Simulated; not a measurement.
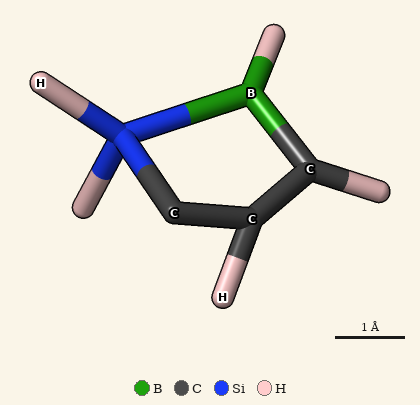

Fig. 1: The starting structure (stick view, seen at a tilt). Bond lengths as drawn: B–C 1.51 Å, B–H 1.22 Å, B–Si 2.06 Å, C–C 1.32 to 1.41 Å, C–H 1.10 to 1.22 Å, C–Si 2.02 Å and H–Si 1.51 Å.

# Molecular dynamics, with input and output: C3H5BSi (part 1 of 3)

C3H5BSi, computed with UKS PBE-D4/def2-SVP.

It belongs to a series of runs on one base structure; here: dynamics from the highest image of the converged band.

**Input file**
```yaml
crystal:
  periodic: [false, false, false]
  atoms:
    - { symbol: B, position_ang: [-0.779046, 0.56812, -0.930603] }
    - { symbol: C, position_ang: [-0.413466, -0.895703, -1.059973] }
    - { symbol: C, position_ang: [0.650284, -1.088044, -0.159702] }
    - { symbol: C, position_ang: [1.571615, -0.43805, 0.527748] }
    - { symbol: Si, position_ang: [0.26826, 1.092285, 0.765506] }
    - { symbol: H, position_ang: [-1.666699, 1.147531, -1.525048] }
    - { symbol: H, position_ang: [-0.949528, -1.702074, -1.579842] }
    - { symbol: H, position_ang: [0.808103, -1.761637, 0.846437] }
    - { symbol: H, position_ang: [-0.473321, 0.69685, 2.01631] }
    - { symbol: H, position_ang: [1.066899, 2.329422, 1.102065] }
magnetization:
  spin_polarized: true
basis:
  gaussian: { orbitals: def2-SVP }
hamiltonian:
  xc: pbe
  dispersion: d4
md:
  timestep: 0.5
  n_steps: 176
  ensemble: nve
  temperature: 100.0
  initial_velocities: maxwell_boltzmann
  seed: 4332
```

Machine: 2 threads of AMD EPYC (Zen 3), 16 GiB of memory available, shared host.

Launched with:
```bash
dft run input.yaml --threads 2 --pin off --max-ram 3072MiB --backend cpu --events-out ev --progress --plain --runs-dir out
```

**Output**
```
Engine: dft, x86_64-unknown-linux-gnu
Functional definition: PBE
  parameter kappa = 0.804
  parameter beta = 0.06672455060314922
  exchange = pbe_x(kappa = kappa, mu = beta*pi^2/3)
  correlation = pbe_c(beta = beta)
1114 factors; their error is unknown
mean field evaluation 1: about -11716.9393 eV, gradient 3.8e1 eV
mean field evaluation 2: about -11668.3644 eV, gradient 8.7e1 eV
mean field evaluation 4: about -11724.3362 eV, gradient 1.6e1 eV
mean field evaluation 8: about -11725.8719 eV, gradient 2.0e-1 eV
mean field evaluation 16: about -11725.8046 eV, gradient 2.6e-3 eV
mean field -11725.80460403 eV, -430.9153711621 hartree, gradient 1.6e-5 eV, S^2 0.000000; 2 other end points of the search recorded, 0 dependent functions left out
the calculation of the forces begins
reference -11725.80463826 eV, -430.9153724201 hartree; 21, 21 occupied and 78, 78 virtual orbitals, 1114 factors
md step     0: t =     0.00 fs  T =   100.0 K  F+E_penalty+E_count = -11726.05053939 eV  E_kin = 0.103408 eV  conserved = -11725.94713139 eV  (59 SCF iters)
these checks for a lower state are left out or cut short: starts, cluster_reference, orbital_swaps, neighbouring_geometries, increment
1114 factors; their error is unknown
mean field evaluation 32: about -11725.8035 eV, gradient 8.8e-5 eV
mean field -11725.80345045 eV, -430.9153287688 hartree, gradient 1.4e-5 eV, S^2 0.000000; 0 other end points of the search recorded, 0 dependent functions left out
the calculation of the forces begins
reference -11725.80348468 eV, -430.9153300268 hartree; 21, 21 occupied and 78, 78 virtual orbitals, 1114 factors
md step     1: t =     0.50 fs  T =    98.9 K  F+E_penalty+E_count = -11726.04939517 eV  E_kin = 0.102272 eV  conserved = -11725.94712297 eV  (38 SCF iters)
[... from here on the SCF iterations and repeated set-up lines of each step are left out, up to the last step ...]
md step     2: t =     1.00 fs  T =    95.8 K  F+E_penalty+E_count = -11726.04620864 eV  E_kin = 0.099113 eV  conserved = -11725.94709539 eV  (38 SCF iters)
md step     3: t =     1.50 fs  T =    91.3 K  F+E_penalty+E_count = -11726.04142460 eV  E_kin = 0.094370 eV  conserved = -11725.94705470 eV  (38 SCF iters)
md step     4: t =     2.00 fs  T =    85.8 K  F+E_penalty+E_count = -11726.03569568 eV  E_kin = 0.088687 eV  conserved = -11725.94700875 eV  (33 SCF iters)
md step     5: t =     2.50 fs  T =    80.1 K  F+E_penalty+E_count = -11726.02975775 eV  E_kin = 0.082792 eV  conserved = -11725.94696562 eV  (32 SCF iters)
md step     6: t =     3.00 fs  T =    74.8 K  F+E_penalty+E_count = -11726.02430151 eV  E_kin = 0.077370 eV  conserved = -11725.94693194 eV  (31 SCF iters)
md step     7: t =     3.50 fs  T =    70.5 K  F+E_penalty+E_count = -11726.01986592 eV  E_kin = 0.072954 eV  conserved = -11725.94691212 eV  (30 SCF iters)
md step     8: t =     4.00 fs  T =    67.6 K  F+E_penalty+E_count = -11726.01676978 eV  E_kin = 0.069862 eV  conserved = -11725.94690740 eV  (31 SCF iters)
md step     9: t =     4.50 fs  T =    65.9 K  F+E_penalty+E_count = -11726.01509155 eV  E_kin = 0.068175 eV  conserved = -11725.94691609 eV  (31 SCF iters)
md step    10: t =     5.00 fs  T =    65.5 K  F+E_penalty+E_count = -11726.01469602 eV  E_kin = 0.067762 eV  conserved = -11725.94693414 eV  (31 SCF iters)
md step    11: t =     5.50 fs  T =    66.1 K  F+E_penalty+E_count = -11726.01529917 eV  E_kin = 0.068343 eV  conserved = -11725.94695603 eV  (30 SCF iters)
md step    12: t =     6.00 fs  T =    67.3 K  F+E_penalty+E_count = -11726.01655624 eV  E_kin = 0.069580 eV  conserved = -11725.94697589 eV  (31 SCF iters)
md step    13: t =     6.50 fs  T =    68.8 K  F+E_penalty+E_count = -11726.01815518 eV  E_kin = 0.071167 eV  conserved = -11725.94698859 eV  (31 SCF iters)
md step    14: t =     7.00 fs  T =    70.5 K  F+E_penalty+E_count = -11726.01989842 eV  E_kin = 0.072908 eV  conserved = -11725.94699050 eV  (30 SCF iters)
md step    15: t =     7.50 fs  T =    72.3 K  F+E_penalty+E_count = -11726.02176072 eV  E_kin = 0.074781 eV  conserved = -11725.94697994 eV  (37 SCF iters)
md step    16: t =     8.00 fs  T =    74.4 K  F+E_penalty+E_count = -11726.02391660 eV  E_kin = 0.076959 eV  conserved = -11725.94695747 eV  (36 SCF iters)
md step    17: t =     8.50 fs  T =    77.2 K  F+E_penalty+E_count = -11726.02673434 eV  E_kin = 0.079811 eV  conserved = -11725.94692379 eV  (36 SCF iters)
md step    18: t =     9.00 fs  T =    81.1 K  F+E_penalty+E_count = -11726.03074817 eV  E_kin = 0.083864 eV  conserved = -11725.94688370 eV  (35 SCF iters)
md step    19: t =     9.50 fs  T =    86.8 K  F+E_penalty+E_count = -11726.03659988 eV  E_kin = 0.089759 eV  conserved = -11725.94684127 eV  (36 SCF iters)
md step    20: t =    10.00 fs  T =    94.9 K  F+E_penalty+E_count = -11726.04497306 eV  E_kin = 0.098173 eV  conserved = -11725.94680044 eV  (36 SCF iters)
md step    21: t =    10.50 fs  T =   106.1 K  F+E_penalty+E_count = -11726.05652622 eV  E_kin = 0.109761 eV  conserved = -11725.94676495 eV  (36 SCF iters)
md step    22: t =    11.00 fs  T =   121.0 K  F+E_penalty+E_count = -11726.07183836 eV  E_kin = 0.125102 eV  conserved = -11725.94673640 eV  (36 SCF iters)
md step    23: t =    11.50 fs  T =   139.9 K  F+E_penalty+E_count = -11726.09138502 eV  E_kin = 0.144671 eV  conserved = -11725.94671372 eV  (36 SCF iters)
md step    24: t =    12.00 fs  T =   163.3 K  F+E_penalty+E_count = -11726.11555406 eV  E_kin = 0.168861 eV  conserved = -11725.94669262 eV  (35 SCF iters)
md step    25: t =    12.50 fs  T =   191.5 K  F+E_penalty+E_count = -11726.14470433 eV  E_kin = 0.198037 eV  conserved = -11725.94666754 eV  (35 SCF iters)
md step    26: t =    13.00 fs  T =   224.9 K  F+E_penalty+E_count = -11726.17924843 eV  E_kin = 0.232608 eV  conserved = -11725.94664040 eV  (36 SCF iters, 3 dispersion substeps)
md step    27: t =    13.50 fs  T =   264.1 K  F+E_penalty+E_count = -11726.21971873 eV  E_kin = 0.273116 eV  conserved = -11725.94660314 eV  (35 SCF iters, 3 dispersion substeps)
md step    28: t =    14.00 fs  T =   309.7 K  F+E_penalty+E_count = -11726.26679895 eV  E_kin = 0.320245 eV  conserved = -11725.94655435 eV  (35 SCF iters, 3 dispersion substeps)
md step    29: t =    14.50 fs  T =   362.5 K  F+E_penalty+E_count = -11726.32132058 eV  E_kin = 0.374825 eV  conserved = -11725.94649572 eV  (34 SCF iters, 3 dispersion substeps)
md step    30: t =    15.00 fs  T =   423.4 K  F+E_penalty+E_count = -11726.38423105 eV  E_kin = 0.437798 eV  conserved = -11725.94643293 eV  (34 SCF iters, 3 dispersion substeps)
md step    31: t =    15.50 fs  T =   493.3 K  F+E_penalty+E_count = -11726.45651018 eV  E_kin = 0.510134 eV  conserved = -11725.94637590 eV  (34 SCF iters, 3 dispersion substeps)
md step    32: t =    16.00 fs  T =   573.2 K  F+E_penalty+E_count = -11726.53905773 eV  E_kin = 0.592718 eV  conserved = -11725.94633956 eV  (34 SCF iters, 3 dispersion substeps)
md step    33: t =    16.50 fs  T =   663.6 K  F+E_penalty+E_count = -11726.63259140 eV  E_kin = 0.686250 eV  conserved = -11725.94634103 eV  (34 SCF iters, 3 dispersion substeps)
md step    34: t =    17.00 fs  T =   765.0 K  F+E_penalty+E_count = -11726.73748002 eV  E_kin = 0.791081 eV  conserved = -11725.94639903 eV  (34 SCF iters, 3 dispersion substeps)
md step    35: t =    17.50 fs  T =   877.0 K  F+E_penalty+E_count = -11726.85342430 eV  E_kin = 0.906895 eV  conserved = -11725.94652885 eV  (34 SCF iters, 3 dispersion substeps)
md step    36: t =    18.00 fs  T =   998.4 K  F+E_penalty+E_count = -11726.97915475 eV  E_kin = 1.032422 eV  conserved = -11725.94673228 eV  (33 SCF iters, 3 dispersion substeps)
md step    37: t =    18.50 fs  T =  1126.9 K  F+E_penalty+E_count = -11727.11234988 eV  E_kin = 1.165353 eV  conserved = -11725.94699697 eV  (33 SCF iters, 3 dispersion substeps)
md step    38: t =    19.00 fs  T =  1259.5 K  F+E_penalty+E_count = -11727.24976555 eV  E_kin = 1.302462 eV  conserved = -11725.94730348 eV  (33 SCF iters, 3 dispersion substeps)
md step    39: t =    19.50 fs  T =  1392.3 K  F+E_penalty+E_count = -11727.38744256 eV  E_kin = 1.439798 eV  conserved = -11725.94764504 eV  (33 SCF iters, 3 dispersion substeps)
md step    40: t =    20.00 fs  T =  1520.9 K  F+E_penalty+E_count = -11727.52078245 eV  E_kin = 1.572747 eV  conserved = -11725.94803551 eV  (33 SCF iters, 3 dispersion substeps)
md step    41: t =    20.50 fs  T =  1640.0 K  F+E_penalty+E_count = -11727.64441523 eV  E_kin = 1.695922 eV  conserved = -11725.94849289 eV  (33 SCF iters, 3 dispersion substeps)
md step    42: t =    21.00 fs  T =  1743.7 K  F+E_penalty+E_count = -11727.75209505 eV  E_kin = 1.803095 eV  conserved = -11725.94900000 eV  (33 SCF iters, 3 dispersion substeps)
md step    43: t =    21.50 fs  T =  1825.5 K  F+E_penalty+E_count = -11727.83714124 eV  E_kin = 1.887666 eV  conserved = -11725.94947568 eV  (33 SCF iters, 3 dispersion substeps)
md step    44: t =    22.00 fs  T =  1879.8 K  F+E_penalty+E_count = -11727.89369139 eV  E_kin = 1.943883 eV  conserved = -11725.94980836 eV  (33 SCF iters, 3 dispersion substeps)
md step    45: t =    22.50 fs  T =  1903.5 K  F+E_penalty+E_count = -11727.91829247 eV  E_kin = 1.968380 eV  conserved = -11725.94991286 eV  (33 SCF iters, 3 dispersion substeps)
md step    46: t =    23.00 fs  T =  1896.6 K  F+E_penalty+E_count = -11727.91103248 eV  E_kin = 1.961263 eV  conserved = -11725.94976960 eV  (33 SCF iters, 3 dispersion substeps)
md step    47: t =    23.50 fs  T =  1862.8 K  F+E_penalty+E_count = -11727.87569080 eV  E_kin = 1.926267 eV  conserved = -11725.94942381 eV  (34 SCF iters, 3 dispersion substeps)
md step    48: t =    24.00 fs  T =  1808.4 K  F+E_penalty+E_count = -11727.81896580 eV  E_kin = 1.870013 eV  conserved = -11725.94895319 eV  (32 SCF iters, 3 dispersion substeps)
md step    49: t =    24.50 fs  T =  1741.5 K  F+E_penalty+E_count = -11727.74923938 eV  E_kin = 1.800801 eV  conserved = -11725.94843819 eV  (33 SCF iters, 3 dispersion substeps)
md step    50: t =    25.00 fs  T =  1670.5 K  F+E_penalty+E_count = -11727.67533513 eV  E_kin = 1.727392 eV  conserved = -11725.94794336 eV  (34 SCF iters, 3 dispersion substeps)
md step    51: t =    25.50 fs  T =  1603.4 K  F+E_penalty+E_count = -11727.60554602 eV  E_kin = 1.658038 eV  conserved = -11725.94750825 eV  (35 SCF iters, 3 dispersion substeps)
md step    52: t =    26.00 fs  T =  1547.1 K  F+E_penalty+E_count = -11727.54701555 eV  E_kin = 1.599859 eV  conserved = -11725.94715632 eV  (34 SCF iters, 3 dispersion substeps)
md step    53: t =    26.50 fs  T =  1507.1 K  F+E_penalty+E_count = -11727.50536895 eV  E_kin = 1.558465 eV  conserved = -11725.94690394 eV  (35 SCF iters, 3 dispersion substeps)
md step    54: t =    27.00 fs  T =  1487.0 K  F+E_penalty+E_count = -11727.48445142 eV  E_kin = 1.537683 eV  conserved = -11725.94676805 eV  (35 SCF iters, 3 dispersion substeps)
md step    55: t =    27.50 fs  T =  1488.6 K  F+E_penalty+E_count = -11727.48605242 eV  E_kin = 1.539281 eV  conserved = -11725.94677113 eV  (35 SCF iters, 3 dispersion substeps)
md step    56: t =    28.00 fs  T =  1511.1 K  F+E_penalty+E_count = -11727.50955869 eV  E_kin = 1.562623 eV  conserved = -11725.94693529 eV  (34 SCF iters, 3 dispersion substeps)
md step    57: t =    28.50 fs  T =  1551.5 K  F+E_penalty+E_count = -11727.55161596 eV  E_kin = 1.604346 eV  conserved = -11725.94727016 eV  (35 SCF iters, 3 dispersion substeps)
md step    58: t =    29.00 fs  T =  1603.6 K  F+E_penalty+E_count = -11727.60600164 eV  E_kin = 1.658253 eV  conserved = -11725.94774893 eV  (35 SCF iters, 3 dispersion substeps)
md step    59: t =    29.50 fs  T =  1659.2 K  F+E_penalty+E_count = -11727.66406694 eV  E_kin = 1.715790 eV  conserved = -11725.94827744 eV  (35 SCF iters, 3 dispersion substeps)
md step    60: t =    30.00 fs  T =  1709.2 K  F+E_penalty+E_count = -11727.71616921 eV  E_kin = 1.767483 eV  conserved = -11725.94868604 eV  (35 SCF iters, 3 dispersion substeps)
md step    61: t =    30.50 fs  T =  1746.0 K  F+E_penalty+E_count = -11727.75422475 eV  E_kin = 1.805460 eV  conserved = -11725.94876515 eV  (35 SCF iters, 3 dispersion substeps)
md step    62: t =    31.00 fs  T =  1766.2 K  F+E_penalty+E_count = -11727.77476424 eV  E_kin = 1.826364 eV  conserved = -11725.94840038 eV  (33 SCF iters, 3 dispersion substeps)
md step    63: t =    31.50 fs  T =  1772.5 K  F+E_penalty+E_count = -11727.78062793 eV  E_kin = 1.832883 eV  conserved = -11725.94774493 eV  (34 SCF iters, 3 dispersion substeps)
md step    64: t =    32.00 fs  T =  1771.4 K  F+E_penalty+E_count = -11727.77903699 eV  E_kin = 1.831802 eV  conserved = -11725.94723543 eV  (34 SCF iters, 3 dispersion substeps)
md step    65: t =    32.50 fs  T =  1768.4 K  F+E_penalty+E_count = -11727.77597151 eV  E_kin = 1.828680 eV  conserved = -11725.94729115 eV  (34 SCF iters, 3 dispersion substeps)
md step    66: t =    33.00 fs  T =  1762.8 K  F+E_penalty+E_count = -11727.77080752 eV  E_kin = 1.822880 eV  conserved = -11725.94792778 eV  (34 SCF iters, 3 dispersion substeps)
md step    67: t =    33.50 fs  T =  1747.8 K  F+E_penalty+E_count = -11727.75612764 eV  E_kin = 1.807397 eV  conserved = -11725.94873051 eV  (34 SCF iters, 3 dispersion substeps)
md step    68: t =    34.00 fs  T =  1715.3 K  F+E_penalty+E_count = -11727.72303061 eV  E_kin = 1.773807 eV  conserved = -11725.94922385 eV  (34 SCF iters, 3 dispersion substeps)
md step    69: t =    34.50 fs  T =  1661.4 K  F+E_penalty+E_count = -11727.66723001 eV  E_kin = 1.718024 eV  conserved = -11725.94920615 eV  (34 SCF iters, 3 dispersion substeps)
md step    70: t =    35.00 fs  T =  1588.6 K  F+E_penalty+E_count = -11727.59155181 eV  E_kin = 1.642772 eV  conserved = -11725.94877972 eV  (34 SCF iters, 3 dispersion substeps)
md step    71: t =    35.50 fs  T =  1504.9 K  F+E_penalty+E_count = -11727.50436322 eV  E_kin = 1.556185 eV  conserved = -11725.94817819 eV  (34 SCF iters, 3 dispersion substeps)
md step    72: t =    36.00 fs  T =  1420.2 K  F+E_penalty+E_count = -11727.41618869 eV  E_kin = 1.468581 eV  conserved = -11725.94760729 eV  (34 SCF iters, 3 dispersion substeps)
md step    73: t =    36.50 fs  T =  1343.7 K  F+E_penalty+E_count = -11727.33670249 eV  E_kin = 1.389517 eV  conserved = -11725.94718510 eV  (34 SCF iters, 3 dispersion substeps)
md step    74: t =    37.00 fs  T =  1282.3 K  F+E_penalty+E_count = -11727.27299297 eV  E_kin = 1.326044 eV  conserved = -11725.94694857 eV  (34 SCF iters, 3 dispersion substeps)
md step    75: t =    37.50 fs  T =  1239.9 K  F+E_penalty+E_count = -11727.22902735 eV  E_kin = 1.282143 eV  conserved = -11725.94688432 eV  (35 SCF iters, 3 dispersion substeps)
md step    76: t =    38.00 fs  T =  1217.4 K  F+E_penalty+E_count = -11727.20587004 eV  E_kin = 1.258911 eV  conserved = -11725.94695928 eV  (35 SCF iters, 3 dispersion substeps)
md step    77: t =    38.50 fs  T =  1213.7 K  F+E_penalty+E_count = -11727.20221211 eV  E_kin = 1.255071 eV  conserved = -11725.94714133 eV  (35 SCF iters, 3 dispersion substeps)
md step    78: t =    39.00 fs  T =  1225.7 K  F+E_penalty+E_count = -11727.21490078 eV  E_kin = 1.267494 eV  conserved = -11725.94740672 eV  (35 SCF iters, 3 dispersion substeps)
md step    79: t =    39.50 fs  T =  1249.0 K  F+E_penalty+E_count = -11727.23932922 eV  E_kin = 1.291586 eV  conserved = -11725.94774298 eV  (35 SCF iters, 3 dispersion substeps)
md step    80: t =    40.00 fs  T =  1278.0 K  F+E_penalty+E_count = -11727.26967484 eV  E_kin = 1.321535 eV  conserved = -11725.94814032 eV  (35 SCF iters, 3 dispersion substeps)
md step    81: t =    40.50 fs  T =  1306.0 K  F+E_penalty+E_count = -11727.29910184 eV  E_kin = 1.350522 eV  conserved = -11725.94857978 eV  (34 SCF iters, 3 dispersion substeps)
md step    82: t =    41.00 fs  T =  1325.9 K  F+E_penalty+E_count = -11727.32011542 eV  E_kin = 1.371097 eV  conserved = -11725.94901846 eV  (34 SCF iters, 3 dispersion substeps)
md step    83: t =    41.50 fs  T =  1330.6 K  F+E_penalty+E_count = -11727.32528868 eV  E_kin = 1.375912 eV  conserved = -11725.94937674 eV  (34 SCF iters, 3 dispersion substeps)
md step    84: t =    42.00 fs  T =  1314.2 K  F+E_penalty+E_count = -11727.30854292 eV  E_kin = 1.359006 eV  conserved = -11725.94953735 eV  (35 SCF iters, 3 dispersion substeps)
md step    85: t =    42.50 fs  T =  1274.2 K  F+E_penalty+E_count = -11727.26697162 eV  E_kin = 1.317601 eV  conserved = -11725.94937032 eV  (35 SCF iters, 3 dispersion substeps)
md step    86: t =    43.00 fs  T =  1212.7 K  F+E_penalty+E_count = -11727.20279023 eV  E_kin = 1.253990 eV  conserved = -11725.94880007 eV  (35 SCF iters, 3 dispersion substeps)
md step    87: t =    43.50 fs  T =  1137.8 K  F+E_penalty+E_count = -11727.12441597 eV  E_kin = 1.176525 eV  conserved = -11725.94789126 eV  (35 SCF iters, 3 dispersion substeps)
md step    88: t =    44.00 fs  T =  1062.3 K  F+E_penalty+E_count = -11727.04542366 eV  E_kin = 1.098533 eV  conserved = -11725.94689051 eV  (35 SCF iters, 3 dispersion substeps)
md step    89: t =    44.50 fs  T =  1000.6 K  F+E_penalty+E_count = -11726.98083743 eV  E_kin = 1.034697 eV  conserved = -11725.94614053 eV  (35 SCF iters, 3 dispersion substeps)
md step    90: t =    45.00 fs  T =   963.3 K  F+E_penalty+E_count = -11726.94202824 eV  E_kin = 0.996142 eV  conserved = -11725.94588632 eV  (35 SCF iters, 3 dispersion substeps)
md step    91: t =    45.50 fs  T =   954.4 K  F+E_penalty+E_count = -11726.93300107 eV  E_kin = 0.986875 eV  conserved = -11725.94612586 eV  (34 SCF iters, 3 dispersion substeps)
md step    92: t =    46.00 fs  T =   970.5 K  F+E_penalty+E_count = -11726.95023894 eV  E_kin = 1.003595 eV  conserved = -11725.94664376 eV  (35 SCF iters, 3 dispersion substeps)
md step    93: t =    46.50 fs  T =  1004.3 K  F+E_penalty+E_count = -11726.98573848 eV  E_kin = 1.038559 eV  conserved = -11725.94717902 eV  (34 SCF iters, 3 dispersion substeps)
md step    94: t =    47.00 fs  T =  1047.6 K  F+E_penalty+E_count = -11727.03089590 eV  E_kin = 1.083325 eV  conserved = -11725.94757051 eV  (33 SCF iters, 3 dispersion substeps)
md step    95: t =    47.50 fs  T =  1094.0 K  F+E_penalty+E_count = -11727.07909938 eV  E_kin = 1.131315 eV  conserved = -11725.94778423 eV  (33 SCF iters, 3 dispersion substeps)
```

Cost: the PBE-D4/def2-SVP dynamics run behind this (10 atoms in its input) needed 9.9 min of wall time on 2 threads of AMD EPYC 7R43 (Zen 3). The machine was shared with other jobs. The program was a development build.
